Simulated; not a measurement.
# States across oligophenyl with two units, direct metal-carbon ends, rings twisted by 0 degrees, between Ag electrodes

The density of states of oligophenyl with two units, direct metal-carbon ends, rings twisted by 0 degrees, between Ag electrodes, layer by layer along the current (PBE). Dotted lines bound the molecule, the dashed one is the Fermi level; the scale's end colour stands for higher values too.

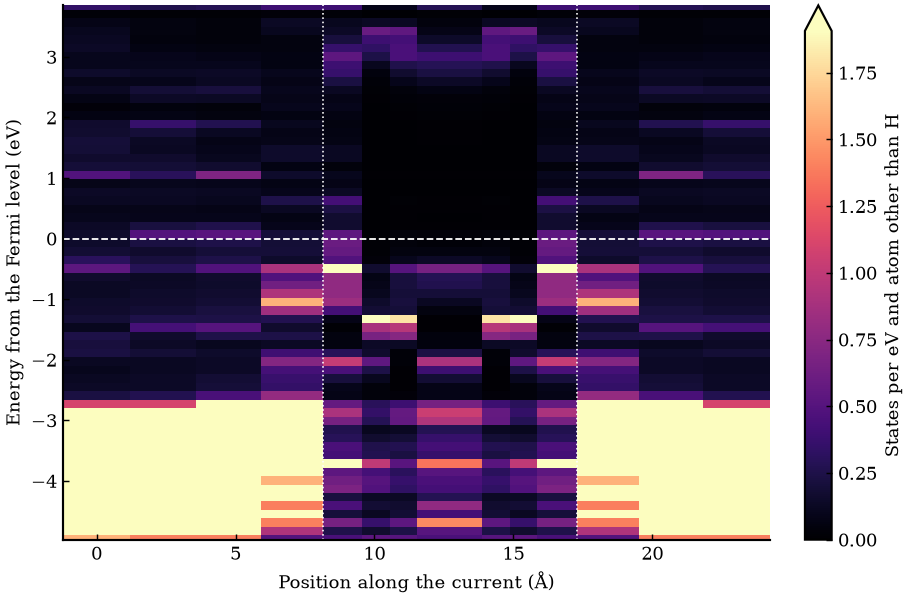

Within 0.15 eV of the Fermi level the electrodes' full layers have 0.15 to 0.38 states per eV and atom. In the molecule's layers it is 0.016 to 0.57, counted for each atom other than hydrogen. How many electrons get through, the map alone doesn't tell. Semilocal functionals put a molecule's levels too close to the Fermi level, which as a rule makes such junctions conduct too well.

Values given without a source come from calculations.

Run time: 2.3 min on 1 × NVIDIA GB200 (shared by up to 2 runs) with 16 threads of Arm Neoverse V2, shared host (SCF, transmission and DOS, PBE, Ag47H8C12, 67 atoms, k-mesh 4×4×1, cutoff 420 eV).
